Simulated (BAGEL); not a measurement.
# CH4N2O (urea): HF/STO-3G (density fitting with cc-pvqz-jkfit)

Aim: the vertical electron affinity of CH4N2O (urea) at HF/STO-3G (density fitting with cc-pvqz-jkfit), from 2 runs. 

Program for the calculation: BAGEL 1.2.2.

3 further runs of the same task are left out: 1 that didn't finish, 2 set aside as unsound or not needed.

**1. Starting point**

CH4N2O has 8 atoms, charge 0, and is taken as a singlet. As SMILES, `NC(N)=O`. The coordinates come from a PBE0-D4/def2-TZVP relaxation. This is one conformer, not always the lowest.

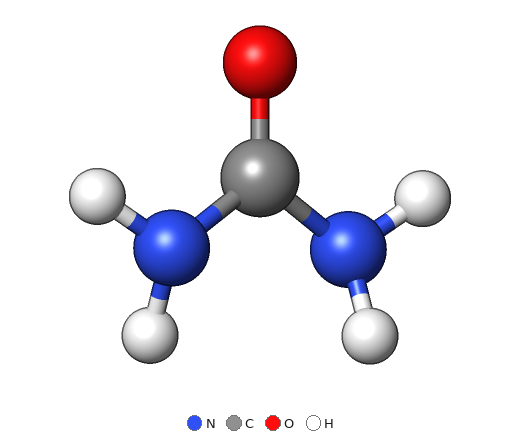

Viewed from a chosen angle; nitrogen blue, carbon grey, oxygen red, hydrogen white.

**2. The energy at HF/STO-3G (density fitting with cc-pvqz-jkfit)**

Contents of job.json:

```json
{ "bagel" : [

{
  "title" : "molecule",
  "basis" : "sto-3g",
  "df_basis" : "cc-pvqz-jkfit",
  "angstrom" : "true",
  "geometry" : [
    { "atom" : "N", "xyz" : [      -0.091180,       1.153200,      -0.236100 ] },
    { "atom" : "C", "xyz" : [      -0.242410,      -0.206120,      -0.390990 ] },
    { "atom" : "N", "xyz" : [       0.326430,      -0.953280,       0.615330 ] },
    { "atom" : "O", "xyz" : [      -0.825140,      -0.701360,      -1.330440 ] },
    { "atom" : "H", "xyz" : [      -0.670530,       1.692970,      -0.856600 ] },
    { "atom" : "H", "xyz" : [      -0.003880,       1.521090,       0.696140 ] },
    { "atom" : "H", "xyz" : [       0.387130,      -1.933960,       0.399490 ] },
    { "atom" : "H", "xyz" : [       1.119580,      -0.572540,       1.103170 ] }
  ]
},

{ "title" : "hf" },

{ "title" : "print", "file" : "orbitals.molden", "orbitals" : "true" }

]}
```

The run is started by

```bash
$ BAGEL_NUM_THREADS=1 BAGEL job.json > job.out
```

Log:

```text
* using 1 threads per process

  ===============================================================
  ===============================================================

  *** Geometry ***

  { "atom" : "N", "xyz" : [     -0.172305,      2.179232,     -0.446164 ] },
  { "atom" : "C", "xyz" : [     -0.458089,     -0.389510,     -0.738864 ] },
  { "atom" : "N", "xyz" : [      0.616863,     -1.801438,      1.162805 ] },
  { "atom" : "O", "xyz" : [     -1.559289,     -1.325378,     -2.514167 ] },
  { "atom" : "H", "xyz" : [     -1.267118,      3.199250,     -1.618739 ] },
  { "atom" : "H", "xyz" : [     -0.007332,      2.874444,      1.315514 ] },
  { "atom" : "H", "xyz" : [      0.731570,     -3.654655,      0.754927 ] },
  { "atom" : "H", "xyz" : [      2.115700,     -1.081944,      2.084689 ] },

  Number of auxiliary basis functions:      628

  Since a DF basis is specified, we compute 2- and 3-index integrals:
    o Being stored without compression. Storage requirement is 0.003 GB

  Number of basis functions:       24
  Number of electrons      :       32

    * METHOD: MOLECULE                             0.31

  *** RHF ***

  === Nuclear Repulsion ===
   124.2771895504

      * DIIS with orbital gradients will be used.

  === RHF iteration (sto-3g) ===
      0       -220.87470591          0.02679379           0.02
      1       -220.97363783          0.01737803           0.02
      2       -221.01656437          0.00184052           0.02
      3       -221.01789965          0.00073402           0.02
      4       -221.01818577          0.00023862           0.02
      5       -221.01822001          0.00006018           0.02
      6       -221.01822169          0.00001712           0.02
      7       -221.01822183          0.00000354           0.02
      8       -221.01822183          0.00000184           0.02
      9       -221.01822184          0.00000076           0.02
     10       -221.01822184          0.00000019           0.02
     11       -221.01822184          0.00000006           0.02
     12       -221.01822184          0.00000002           0.02
     13       -221.01822184          0.00000001           0.02
    * SCF iteration converged.

    * Permanent dipole moment:
           (   -0.499267,    -0.424296,    -0.805093) a.u.

    * METHOD: HF                                   0.32

    * METHOD: PRINT                                0.00

  ===============================================================
```

Wall time 0.76 s (1 thread of Arm Neoverse V1, shared host).

**3. The doublet anion at the same level**

Contents of hf.json:

```json
{ "bagel" : [

{
  "title" : "molecule",
  "basis" : "sto-3g",
  "df_basis" : "cc-pvqz-jkfit",
  "angstrom" : true,
  "geometry" : [
    { "atom" : "N", "xyz" : [   -0.091180,    1.153200,   -0.236100 ] },
    { "atom" : "C", "xyz" : [   -0.242410,   -0.206120,   -0.390990 ] },
    { "atom" : "N", "xyz" : [    0.326430,   -0.953280,    0.615330 ] },
    { "atom" : "O", "xyz" : [   -0.825140,   -0.701360,   -1.330440 ] },
    { "atom" : "H", "xyz" : [   -0.670530,    1.692970,   -0.856600 ] },
    { "atom" : "H", "xyz" : [   -0.003880,    1.521090,    0.696140 ] },
    { "atom" : "H", "xyz" : [    0.387130,   -1.933960,    0.399490 ] },
    { "atom" : "H", "xyz" : [    1.119580,   -0.572540,    1.103170 ] }
  ]
},
{ "title" : "uhf", "charge" : -1, "nopen" : 1 },
{ "title" : "print", "file" : "orbitals.molden", "orbitals" : true }

]}
```

The run is started by

```bash
$ BAGEL_NUM_THREADS=1 BAGEL hf.json > hf.out
```

Log:

```text
* using 1 threads per process

  ===============================================================
  ===============================================================

  *** Geometry ***

  { "atom" : "N", "xyz" : [     -0.172305,      2.179232,     -0.446164 ] },
  { "atom" : "C", "xyz" : [     -0.458089,     -0.389510,     -0.738864 ] },
  { "atom" : "N", "xyz" : [      0.616863,     -1.801438,      1.162805 ] },
  { "atom" : "O", "xyz" : [     -1.559289,     -1.325378,     -2.514167 ] },
  { "atom" : "H", "xyz" : [     -1.267118,      3.199250,     -1.618739 ] },
  { "atom" : "H", "xyz" : [     -0.007332,      2.874444,      1.315514 ] },
  { "atom" : "H", "xyz" : [      0.731570,     -3.654655,      0.754927 ] },
  { "atom" : "H", "xyz" : [      2.115700,     -1.081944,      2.084689 ] },

  Number of auxiliary basis functions:      628

  Since a DF basis is specified, we compute 2- and 3-index integrals:
    o Being stored without compression. Storage requirement is 0.003 GB

  Number of basis functions:       24
  Number of electrons      :       32

    * METHOD: MOLECULE                             0.31

  *** Open-shell HF ***

  === Nuclear Repulsion ===
   124.2771895504

      * DIIS with orbital gradients will be used.

  === UHF iteration (sto-3g) ===
      0       -220.56936895          0.04106441           0.03
      1       -220.68760760          0.01109516           0.04
      2       -220.69569627          0.00312864           0.04
      3       -220.69715756          0.00171487           0.04
      4       -220.69780674          0.00084677           0.04
      5       -220.69803375          0.00024098           0.04
      6       -220.69805075          0.00006407           0.04
      7       -220.69805288          0.00001557           0.04
      8       -220.69805317          0.00000568           0.04
      9       -220.69805322          0.00000164           0.04
     10       -220.69805322          0.00000070           0.04
     11       -220.69805322          0.00000030           0.04
     12       -220.69805322          0.00000011           0.04
     13       -220.69805322          0.00000004           0.04
     14       -220.69805322          0.00000001           0.04
     15       -220.69805322          0.00000000           0.04
    * SCF iteration converged.

    * S^2 (UHF) is 0.7544

    * Permanent dipole moment:
           (   -0.561495,    -0.477249,    -0.905551) a.u.

    * METHOD: UHF                                  0.69

    * METHOD: PRINT                                0.00

  ===============================================================
```

Wall time 1.1 s (1 thread of Arm Neoverse V1, shared host).

**4. Outcome**

Level: HF/STO-3G (density fitting with cc-pvqz-jkfit).

| quantity | value |
| --- | --- |
| singlet CH4N2O: total energy | -221.01822 Eh |
| singlet CH4N2O: dipole moment | 2.64 D |
| singlet CH4N2O: HOMO energy | -8.05 eV |
| singlet CH4N2O: LUMO energy | 9.74 eV |
| singlet CH4N2O: HOMO–LUMO gap | 17.79 eV |
| doublet anion: total energy | -220.69805 Eh |
| doublet anion: ⟨S²⟩ | 0.754 |
| vertical electron affinity (to the doublet anion) | -8.712 eV |

In words: The anion lies 8.71 eV (841 kJ/mol) above the neutral: the electron isn't bound at this level, and such a value depends on the basis. Without diffuse functions anions come out too high. Hartree–Fock misses the correlation that binds many anions. In a minimal basis such a difference can be off by several eV, whatever the method.
